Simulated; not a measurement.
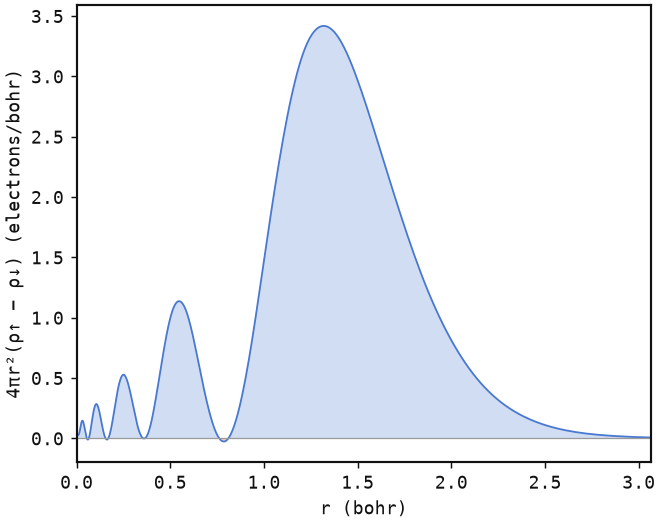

The plutonium ion Pu¹¹⁺; electrons: [Xe] 4f14 5d10 6s1 6p4 (high spin). The calculation used the in-house radial solver at this level: scalar-relativistic Kohn-Sham, r2SCAN, spin-polarised, spherical densities, finite nucleus.

The plot shows the radial spin density.

Question: Describe it and give its main numbers.

Answer: The curve integrates to 3 unpaired electrons, held by 6s (+1) and 6p (+2). Its largest value, 3.42 electrons/bohr, lies near r = 1.3 bohr. Regions of the opposite sign are negligible.

Cost: the run behind this took 0.23 s of wall time on one thread (processor not recorded).
